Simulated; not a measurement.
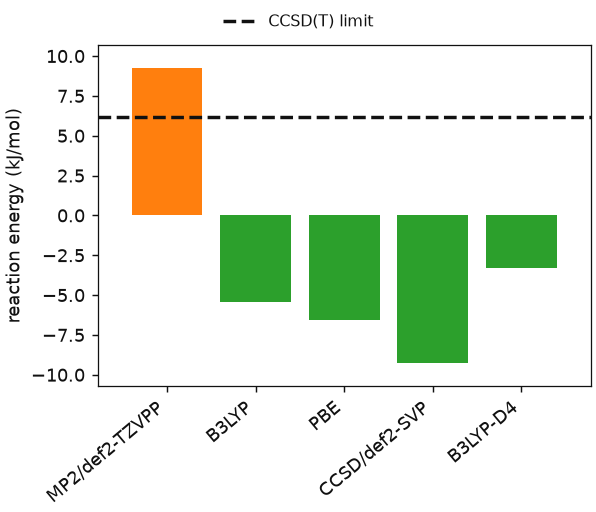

Electronic reaction energy of YHOCl₂ ([OH][Y]([Cl])[Cl]) + HF (F) → YHOClF ([OH][Y]([F])[Cl]) + HCl (Cl) (SMILES in brackets) at several levels (functionals in def2-TZVPP unless a basis is named), isolated molecules at PBE0-D4 triple-zeta geometries, minima by their frequencies, no zero-point or thermal terms. The line is frozen-core CCSD(T) at the basis limit (MP2 extrapolated from triple and quadruple zeta, plus CCSD(T) less MP2 in a smaller set). No dispersion term is added to B3LYP and PBE. The distance of MP2/def2-TZVPP and CCSD/def2-SVP to the limit includes basis error. Core potentials past Kr.

### Which level comes closest to the line (CCSD(T) limit), and which misses most?

Closest MP2/def2-TZVPP (9.2 kJ/mol), against 6.1 kJ/mol; farthest CCSD/def2-SVP (−9.3 kJ/mol).

### What do zero-point energy and temperature add?

Zero-point change −5.4 kJ/mol; at 298.15 K and 1 bar the CCSD(T) limit plus thermal terms gives an enthalpy of reaction of 0.1 and a free energy of −2.1 kJ/mol (harmonic PBE0-D4 modes, ideal gas).

Known limits of this run: outer-core shells are correlated without core-valence functions, which makes the correlated values less sure.
